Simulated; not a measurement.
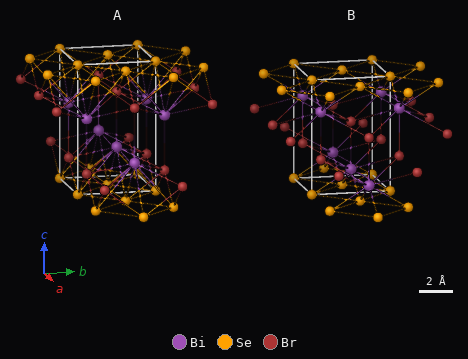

Two geometries of solid BiSeBr (built on the LiBeAs type) (coarse preliminary run), drawn at one scale. One is the start of a relaxation, the other its converged end. The picture is a ball-and-stick view of the cell of the calculation, repeated 2 × 1 × 1 with one cell outlined, seen slightly off an axis.

Level of theory: DFT PBE, scalar-relativistic, plane waves, PAW. (plane-wave cutoff 420 eV; k-point mesh 4 × 4 × 2; occupations gaussian; smearing width 0.1 eV; no spin polarisation; cell and atoms relaxed; force threshold 0.04 eV/Å; at most 70 steps)

Which of the two is the end point?

Structure B is the relaxed one. Case: LiBeAs type (P4/nmm, No. 129). Over 14 accepted moves (15 points after the start) the energy falls by 1182 meV per atom. Largest force component: 1.1 eV/Å at the start, 0.0037 eV/Å at the end. Pressure: −5.08 GPa at the start and 0.04 GPa at the end. The SCF was repeated once at an unchanged geometry on a basis and grid sized afresh for the cell, which shifted the energy by 0.3 meV per atom at most. The largest moves relative to the cell, 1.13 Å, are those of Br atoms. By element the largest moves are Br 1.13 Å, Bi 1.06 Å. Se stays in place. Cell: a = b 4.976 → 5.005 Å (+0.6 %), c 8.254 → 7.294 Å (−11.6 %). Volume −10.6 %. Among the contacts that change: Bi–Se 3.831 → 2.923 Å, Br–Se 3.088 → 3.715 Å, Bi–Br 3.510 → 3.038 Å, Bi–Br 3.682 → 3.748 Å. The space group stays P4/nmm (No. 129). Cost: 110 s on 1 thread of Intel(R) Xeon(R) Platinum 8488C (Sapphire Rapids), on a shared host, peak memory 0.53 GiB.

Limits of the set-up: layers or molecules are held without a dispersion correction, so their spacing is unreliable.
